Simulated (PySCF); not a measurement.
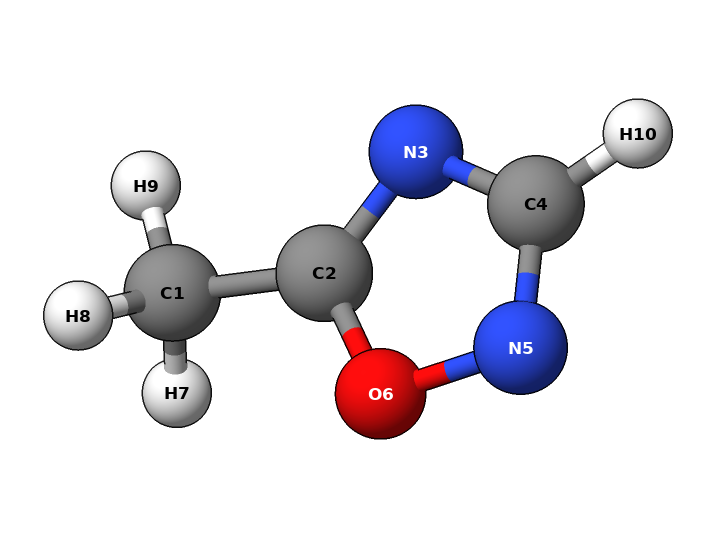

Every bond is drawn as one stick. The geometry was computed by an optimisation with PBE0-D3(BJ)/def2-SVP. No frequency run is at hand to confirm it as a minimum. Method: PBE0/pcSseg-1 in methanol (IEF-PCM) (PySCF 2.14.0).

List the Mayer bond orders of C1–C2, C1–H7, C1–H8, C1–H9, C2–N3, C2–O6, N3–C4, C4–N5, C4–H10, N5–O6. Atoms whose distances differ by more than 0.02 Å in this geometry are listed apart.

| bond | Mayer order | length (Å) |
| --- | --- | --- |
| C1–C2 | 1.06 | 1.478 |
| C1–H7 | 0.93 | 1.100 |
| C1–H8 | 0.93 | 1.100 |
| C1–H9 | 0.95 | 1.096 |
| C2–N3 | 1.61 | 1.298 |
| C2–O6 | 1.12 | 1.335 |
| N3–C4 | 1.29 | 1.365 |
| C4–N5 | 1.69 | 1.302 |
| C4–H10 | 0.96 | 1.090 |
| N5–O6 | 0.97 | 1.371 |

Time and hardware: the PBE0/pcSseg-1 NMR shielding run behind this (10 atoms in its input) took 13 s of wall time on one thread (processor not recorded).
